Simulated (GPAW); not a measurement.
Run report: AlH3Cl (charge −1), property calculation

System: AlH3Cl, charge −1, SMILES [AlH3-][Cl].
Method: PBE/dzp, RKS, scalar-relativistic datasets (GPAW 26.7.0).

The geometry comes from this level: GFN2-xTB.

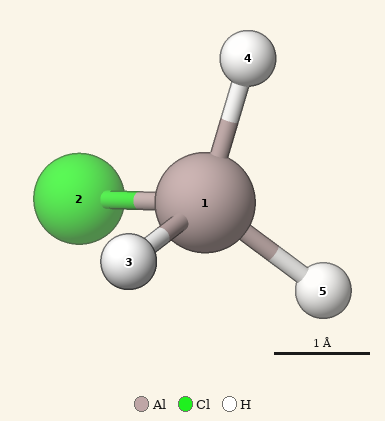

The structure as given in the input (ball-and-stick view, seen at a tilt; atoms are numbered from 1 in the order of the input). Sticks mark near contacts. Bond lengths as drawn: Al–Cl 2.10 Å and Al–H 1.61 Å.

**Summary**

| quantity | value |
| --- | --- |
| outcome | converged |
| energy relative to the program's reference atoms | −17.3458 eV |
| basis functions | 41 |
| largest force | 2.285 eV/Å |
| HOMO | −0.71 eV |
| LUMO | 5.47 eV |
| hardware | 1 thread of Intel Xeon @ 2.50GHz (Skylake/Cascade Lake), 189 GiB of memory available, shared host |
| wall time | 60 s |
| peak memory | 1.1 GiB |

**The input (calc.py)**
```python
from ase.io import read
from gpaw import GPAW

# Structure
molecule = read("gs.xyz")
molecule.center(vacuum=5.5)

# Calculator
calculator = GPAW(mode="lcao",
                  charge=-1,
                  xc="PBE",
                  maxiter=150,
                  basis="dzp",
                  h=0.18,
                  txt="-")
molecule.calc = calculator

energy = molecule.get_potential_energy()
print(f"Energy = {energy:.5f} eV")
forces = molecule.get_forces()
print("Forces (eV/Ang)")
for symbol, f in zip(molecule.symbols, forces):
    print(f'{symbol:2} {f[0]:9.4f} {f[1]:9.4f} {f[2]:9.4f}')
homo, lumo = calculator.get_homo_lumo()
print(f"HOMO: {homo:.3f} eV")
print(f"LUMO: {lumo:.3f} eV")
print(f"Gap: {lumo - homo:.3f} eV")
```

**File gs.xyz**
```
5

Al     0.109160    -0.000440    -0.082500
Cl    -1.562720    -0.002110     1.184250
H      0.226090     1.478490    -0.704190
H     -0.160190    -1.106410    -1.218300
H      1.387660    -0.369540     0.820730
```

Launched with:
```bash
python calc.py > calc.log
```

**What the program printed**
```
__  _  _
 | _ |_)|_||  |
 |__||  | ||/\| - 26.7.0

units:  Angstrom and eV
cores:  1
OpenMP: False

Versions:
  Python: 3.12.14
  ASE:    3.29.0
  Numpy:  2.5.5
  Scipy:  1.18.1
  Libxc:  7.0.0

Input parameters:
  mode=LCAO(),
  basis={'default': 'dzp'},
  charge=-1,
  h=0.18,
  maxiter=150,
  xc=XC(name='PBE')
         .---------------------------------.
        /|                                 |
       / |                                 |
      /  |                                 |
     /   |                                 |
    /    |                                 |
   /     |                                 |
  /      |                                 |
 *       |                                 |
 |       |                                 |
 |       |                                 |
 |       |        Cl     H                 |
 |       |            AlH                  |
 |       |                                 |
 |       |           H                     |
 |       |                                 |
 |       .---------------------------------.
 |      /                                 /
 |     /                                 /
 |    /                                 /
 |   /                                 /
 |  /                                 /
 | /                                 /
 |/                                 /
 *---------------------------------*

Atoms  # Å, Bohr magnetons
|   | symbol |        x |        y |        z |    initial magnetic moments |
|---|--------|----------|----------|----------|-----------------------------|
| 0 |     Al | 7.171880 | 6.605970 | 6.635800 | ( 0.0000,  0.0000,  0.0000) |
| 1 |     Cl | 5.500000 | 6.604300 | 7.902550 | ( 0.0000,  0.0000,  0.0000) |
| 2 |      H | 7.288810 | 8.084900 | 6.014110 | ( 0.0000,  0.0000,  0.0000) |
| 3 |      H | 6.902530 | 5.500000 | 5.500000 | ( 0.0000,  0.0000,  0.0000) |
| 4 |      H | 8.450380 | 6.236870 | 7.539030 | ( 0.0000,  0.0000,  0.0000) |

Unit cell  # Å
| periodic |         x |         y |         z |   lengths |    angles |
|----------|-----------|-----------|-----------|-----------|-----------|
|       no | 13.950380 |  0.000000 |  0.000000 | 13.950380 | 90.000000 |
|       no |  0.000000 | 13.584900 |  0.000000 | 13.584900 | 90.000000 |
|       no |  0.000000 |  0.000000 | 13.402550 | 13.402550 | 90.000000 |

Number of symmetries: 1
Symmetry operations  # r_c * U_cc + t_c -> r_c
|   | kind |            matrix            |
|---|------|------------------------------|
| 0 |  E   |  1, 0, 0,  0, 1, 0,  0, 0, 1 |

BZ-sampling:
  Number of BZ points: 1
  Number of IBZ points: 1

  Monkhorst-Pack size: [1, 1, 1]
  Monkhorst-Pack shift: [0, 0, 0]

K-points  # in reciprocal-cell coordinates
|   |                                coordinates |     weight |
|---|--------------------------------------------|------------|
| 0 | (  0.00000000,   0.00000000,   0.00000000) | 1.00000000 |

basis functions: 41
Spin-components: 1 (collinear spins)
Bands:           11
Projectors:      19
Spin-degeneracy: 2
Datatype:        <class 'float'>

  Storage: CPU
  Wave functions: 3_608 bytes (3_608 per core)

Parallelization:
  kpt:    1
  domain: 1
  band:   1

Density:
  Valence electrons: 13.0
  Components: 1
  Grid points: [76 76 76]
  Charge: -1.0  # |e|

Potential:
  Grid points: [76 76 76]

species:
  Al:
    name:    Aluminium
    Z:       13.0
    valence: 3
    core:    10
    charge:  0.0  # [|e|]
    file:    Al.PBE.gz
    compensation charges:
      type: gauss
      rc: 0.34  # [Å]
      lmax: 2
    cutoffs:
      filter: 1.91  # [Å]
      core: 2.36  # [Å]
    projectors
    | kind |    occ | energy [eV] | rcut [Å] |
    |------|--------|-------------|----------|
    |   3s |  2.000 |      -7.753 |    1.085 |
    |   3p |  1.000 |      -2.712 |    1.085 |
    |    s |        |      19.459 |    1.085 |
    |    p |        |      24.499 |    1.085 |
    |    d |        |       0.000 |    1.085 |

    LCAO basis set for Al:
      Name: dzp
      File: Al.dzp.basis.gz
      Number of radial functions: 5
      Number of spherical harmonics: 13
        l=0, rc=7.8750 Bohr: 3s-sz confined orbital
        l=1, rc=10.4219 Bohr: 3p-sz confined orbital
        l=0, rc=4.6094 Bohr: 3s-dz split-valence wave
        l=1, rc=6.2812 Bohr: 3p-dz split-valence wave
        l=2, rc=10.4219 Bohr: d-type Gaussian polarization
      Number of RI-basis functions 0

  Cl:
    name:    Chlorine
    Z:       17.0
    valence: 7
    core:    10
    charge:  0.0  # [|e|]
    file:    Cl.PBE.gz
    compensation charges:
      type: gauss
      rc: 0.25  # [Å]
      lmax: 2
    cutoffs:
      filter: 1.40  # [Å]
      core: 1.49  # [Å]
    projectors
    | kind |    occ | energy [eV] | rcut [Å] |
    |------|--------|-------------|----------|
    |   3s |  2.000 |     -20.689 |    0.794 |
    |   3p |  5.000 |      -8.594 |    0.794 |
    |    s |        |       6.523 |    0.794 |
    |    p |        |      18.617 |    0.794 |
    |    d |        |       0.000 |    0.794 |

    LCAO basis set for Cl:
      Name: dzp
      File: Cl.dzp.basis.gz
      Number of radial functions: 5
      Number of spherical harmonics: 13
        l=0, rc=5.1719 Bohr: 3s-sz confined orbital
        l=1, rc=6.2656 Bohr: 3p-sz confined orbital
        l=0, rc=2.8281 Bohr: 3s-dz split-valence wave
        l=1, rc=3.5156 Bohr: 3p-dz split-valence wave
        l=2, rc=6.2656 Bohr: d-type Gaussian polarization
      Number of RI-basis functions 0

  H:
    name:    Hydrogen
    Z:       1.0
    valence: 1
    core:    0
    charge:  0.0  # [|e|]
    file:    H.PBE.gz
    compensation charges:
      type: gauss
      rc: 0.15  # [Å]
      lmax: 2
    cutoffs:
      filter: 0.85  # [Å]
      core: 0.53  # [Å]
    projectors
    | kind |    occ | energy [eV] | rcut [Å] |
    |------|--------|-------------|----------|
    |   1s |  1.000 |      -6.494 |    0.476 |
    |    s |        |      20.717 |    0.476 |
    |    p |        |       0.000 |    0.476 |

    LCAO basis set for H:
      Name: dzp
      File: H.dzp.basis.gz
      Number of radial functions: 3
      Number of spherical harmonics: 5
        l=0, rc=6.4219 Bohr: 1s-sz confined orbital
        l=0, rc=3.6094 Bohr: 1s-dz split-valence wave
        l=1, rc=6.4219 Bohr: p-type Gaussian polarization
      Number of RI-basis functions 0

Reference energy: -19195.843147  # eV

eigensolver:
  <gpaw.new.lcao.eigensolver.LCAOEigensolver object at 0x7fba92178290>
density mixing:
  MSR1-Mixer
  Pratt-step length: 0.05
  Maximum mixing coefficient: 0.75
  Old densities: 10
  SVD Regularization: 0.005
  Good broyden scale: 1.0
  Trust region scale: 1.0
  Backstep threshold: 4.0
  History deletion threshold: 6.0
  Fourier metric: weight=20.0, sigma=0.015

occupation numbers:
  # Zero width

FastPoissonSolver using
    Stencil: 6*3+1=19 point O(h^6) finite-difference Laplacian
    FFT axes: []
    FST axes: [np.int64(0), np.int64(1), np.int64(2)]

xc functional:
  name: PBE with 2 nearest neighbor stencil
interpolation: tri-quintic # 5. degree polynomial

         .---------------------------------.
        /|                                 |
       / |                                 |
      /  |                                 |
     /   |                                 |
    /    |                                 |
   /     |                                 |
  /      |                                 |
 *       |                                 |
 |       |                                 |
 |       |                                 |
 |       |        Cl     H                 |
 |       |            AlH                  |
 |       |                                 |
 |       |           H                     |
 |       |                                 |
 |       .---------------------------------.
 |      /                                 /
 |     /                                 /
 |    /                                 /
 |   /                                 /
 |  /                                 /
 | /                                 /
 |/                                 /
 *---------------------------------*

Atoms  # Å, Bohr magnetons
|   | symbol |        x |        y |        z |    initial magnetic moments |
|---|--------|----------|----------|----------|-----------------------------|
| 0 |     Al | 7.171880 | 6.605970 | 6.635800 | ( 0.0000,  0.0000,  0.0000) |
| 1 |     Cl | 5.500000 | 6.604300 | 7.902550 | ( 0.0000,  0.0000,  0.0000) |
| 2 |      H | 7.288810 | 8.084900 | 6.014110 | ( 0.0000,  0.0000,  0.0000) |
| 3 |      H | 6.902530 | 5.500000 | 5.500000 | ( 0.0000,  0.0000,  0.0000) |
| 4 |      H | 8.450380 | 6.236870 | 7.539030 | ( 0.0000,  0.0000,  0.0000) |

Unit cell  # Å
| periodic |         x |         y |         z |   lengths |    angles |
|----------|-----------|-----------|-----------|-----------|-----------|
|       no | 13.950380 |  0.000000 |  0.000000 | 13.950380 | 90.000000 |
|       no |  0.000000 | 13.584900 |  0.000000 | 13.584900 | 90.000000 |
|       no |  0.000000 |  0.000000 | 13.402550 | 13.402550 | 90.000000 |

Number of symmetries: 1
Symmetry operations  # r_c * U_cc + t_c -> r_c
|   | kind |            matrix            |
|---|------|------------------------------|
| 0 |  E   |  1, 0, 0,  0, 1, 0,  0, 0, 1 |

BZ-sampling:
  Number of BZ points: 1
  Number of IBZ points: 1

  Monkhorst-Pack size: [1, 1, 1]
  Monkhorst-Pack shift: [0, 0, 0]

K-points  # in reciprocal-cell coordinates
|   |                                coordinates |     weight |
|---|--------------------------------------------|------------|
| 0 | (  0.00000000,   0.00000000,   0.00000000) | 1.00000000 |

basis functions: 41
Spin-components: 1 (collinear spins)
Bands:           11
Projectors:      19
Spin-degeneracy: 2
Datatype:        <class 'float'>

  Storage: CPU
  Wave functions: 3_608 bytes (3_608 per core)

Parallelization:
  kpt:    1
  domain: 1
  band:   1

Density:
  Valence electrons: 13.0
  Components: 1
  Grid points: [76 76 76]
  Charge: -1.0  # |e|

Potential:
  Grid points: [76 76 76]

species:
  Al:
    name:    Aluminium
    Z:       13.0
    valence: 3
    core:    10
    charge:  0.0  # [|e|]
    file:    Al.PBE.gz
    compensation charges:
      type: gauss
      rc: 0.34  # [Å]
      lmax: 2
    cutoffs:
      filter: 1.91  # [Å]
      core: 2.36  # [Å]
    projectors
    | kind |    occ | energy [eV] | rcut [Å] |
    |------|--------|-------------|----------|
    |   3s |  2.000 |      -7.753 |    1.085 |
    |   3p |  1.000 |      -2.712 |    1.085 |
    |    s |        |      19.459 |    1.085 |
    |    p |        |      24.499 |    1.085 |
    |    d |        |       0.000 |    1.085 |

    LCAO basis set for Al:
      Name: dzp
      File: Al.dzp.basis.gz
      Number of radial functions: 5
      Number of spherical harmonics: 13
        l=0, rc=7.8750 Bohr: 3s-sz confined orbital
        l=1, rc=10.4219 Bohr: 3p-sz confined orbital
        l=0, rc=4.6094 Bohr: 3s-dz split-valence wave
        l=1, rc=6.2812 Bohr: 3p-dz split-valence wave
        l=2, rc=10.4219 Bohr: d-type Gaussian polarization
      Number of RI-basis functions 0

  Cl:
    name:    Chlorine
    Z:       17.0
    valence: 7
    core:    10
    charge:  0.0  # [|e|]
    file:    Cl.PBE.gz
    compensation charges:
      type: gauss
      rc: 0.25  # [Å]
      lmax: 2
    cutoffs:
      filter: 1.40  # [Å]
      core: 1.49  # [Å]
    projectors
    | kind |    occ | energy [eV] | rcut [Å] |
    |------|--------|-------------|----------|
    |   3s |  2.000 |     -20.689 |    0.794 |
    |   3p |  5.000 |      -8.594 |    0.794 |
    |    s |        |       6.523 |    0.794 |
    |    p |        |      18.617 |    0.794 |
    |    d |        |       0.000 |    0.794 |

    LCAO basis set for Cl:
      Name: dzp
      File: Cl.dzp.basis.gz
      Number of radial functions: 5
      Number of spherical harmonics: 13
        l=0, rc=5.1719 Bohr: 3s-sz confined orbital
        l=1, rc=6.2656 Bohr: 3p-sz confined orbital
        l=0, rc=2.8281 Bohr: 3s-dz split-valence wave
        l=1, rc=3.5156 Bohr: 3p-dz split-valence wave
        l=2, rc=6.2656 Bohr: d-type Gaussian polarization
      Number of RI-basis functions 0

  H:
    name:    Hydrogen
    Z:       1.0
    valence: 1
    core:    0
    charge:  0.0  # [|e|]
    file:    H.PBE.gz
    compensation charges:
      type: gauss
      rc: 0.15  # [Å]
      lmax: 2
    cutoffs:
      filter: 0.85  # [Å]
      core: 0.53  # [Å]
    projectors
    | kind |    occ | energy [eV] | rcut [Å] |
    |------|--------|-------------|----------|
    |   1s |  1.000 |      -6.494 |    0.476 |
    |    s |        |      20.717 |    0.476 |
    |    p |        |       0.000 |    0.476 |

    LCAO basis set for H:
      Name: dzp
      File: H.dzp.basis.gz
      Number of radial functions: 3
      Number of spherical harmonics: 5
        l=0, rc=6.4219 Bohr: 1s-sz confined orbital
        l=0, rc=3.6094 Bohr: 1s-dz split-valence wave
        l=1, rc=6.4219 Bohr: p-type Gaussian polarization
      Number of RI-basis functions 0

Reference energy: -19195.843147  # eV

eigensolver:
  <gpaw.new.lcao.eigensolver.LCAOEigensolver object at 0x7fba9204b140>
density mixing:
  MSR1-Mixer
  Pratt-step length: 0.05
  Maximum mixing coefficient: 0.75
  Old densities: 10
  SVD Regularization: 0.005
  Good broyden scale: 1.0
  Trust region scale: 1.0
  Backstep threshold: 4.0
  History deletion threshold: 6.0
  Fourier metric: weight=20.0, sigma=0.015

occupation numbers:
  # Zero width

FastPoissonSolver using
    Stencil: 6*3+1=19 point O(h^6) finite-difference Laplacian
    FFT axes: []
    FST axes: [np.int64(0), np.int64(1), np.int64(2)]

xc functional:
  name: PBE with 2 nearest neighbor stencil
interpolation: tri-quintic # 5. degree polynomial

Initialization done in: 33.803 s

convergence criteria:
- Maximum [total energy] change in last 3 cyles: 0.0005 eV / valence electron
- Maximum integral of absolute [dens]ity change: 0.0001 electrons / valence electron
- Maximum integral of absolute [eigenst]ate change: 4e-08 eV^2 / valence electron
maximum number of iterations: 150

SCF iterations
|iter     |     time |      energy | eigst |  dens |
|---------|----------|-------------|-------|-------|
|iter:   1| 00:00:34 |  -17.768500 |      c|       |
|iter:   2| 00:00:38 |  -17.695967 |      c| -0.84 |
|iter:   3| 00:00:41 |  -17.342799 |      c| -0.87 |
|iter:   4| 00:00:44 |  -17.344897 |      c| -1.52 |
|iter:   5| 00:00:47 |  -17.345747c|      c| -2.04 |
|iter:   6| 00:00:51 |  -17.345780c|      c| -2.77 |
|iter:   7| 00:00:54 |  -17.345780c|      c| -3.52 |
|iter:   8| 00:00:57 |  -17.345780c|      c| -4.13c|

Converged in 8 steps
SCF loop duration: 23.966 s (2.996 s/step)
Energy contributions relative to reference atoms: (reference = -19195.843147)

Energy contributions:
  Kinetic:          31.594346
  Coulomb:         -25.744121
  Zero:              0.035513
  External:          0.000000
  Xc:              -23.231519
  Entropy:           0.000000
  Spinorbit:         0.000000
  ----------------------------
  Free energy:     -17.345780
  Extrapolated:    -17.345780

dipole moment: (-6.836601, -6.604575, -6.890497)  # |e|*Ang

Fermi level: 2.379
Eigenvalues  # (at kpt = [0.000, 0.000, 0.000])
| band index |      eig [eV] | occ [0-2] |
|------------|---------------|-----------|
|          0 |       -14.035 |     2.000 |
|          1 |        -4.713 |     2.000 |
|          2 |        -2.328 |     2.000 |
|          3 |        -2.216 |     2.000 |
|          4 |        -2.214 |     2.000 |
|          5 |        -0.717 |     2.000 |
|          6 |        -0.710 |     2.000 |
|          7 |         5.467 |     0.000 |
|          8 |         6.934 |     0.000 |
|          9 |         6.946 |     0.000 |
|         10 |         8.046 |     0.000 |

Gap: 6.178 eV
Transition (v -> c):
  (s=0, k=0, n=6, [0.00, 0.00, 0.00]) -> (s=0, k=0, n=7, [0.00, 0.00, 0.00])
No difference between direct/indirect transitions
vacuum-level: 0.000  # V
Energy = -17.34578 eV

Forces  # eV/Ang
|        x |        y |        z |
|----------|----------|----------|
|  1.19466 |  0.01328 | -0.90801 |  # Al   0
| -1.82402 | -0.01356 |  1.37655 |  # Cl   1
|  0.14726 |  0.34344 | -0.23285 |  # H    2
|  0.05556 | -0.26249 | -0.35157 |  # H    3
|  0.43010 | -0.09289 |  0.12103 |  # H    4

Force computation time: 0.685  # s
Forces (eV/Ang)
Al    1.1947    0.0133   -0.9080
Cl   -1.8240   -0.0136    1.3766
H     0.1473    0.3434   -0.2328
H     0.0556   -0.2625   -0.3516
H     0.4301   -0.0929    0.1210
HOMO: -0.710 eV
LUMO: 5.467 eV
Gap: 6.178 eV
```

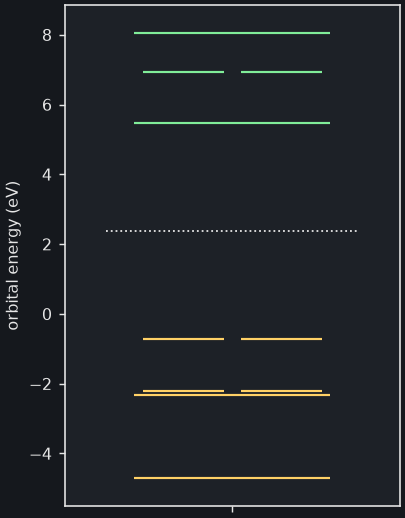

Orbital energies near the frontier; the dotted line parts filled from empty levels, and levels within 0.02 eV of each other stand side by side. Highest filled −0.71 eV, lowest empty 5.47 eV, 6.18 eV apart.
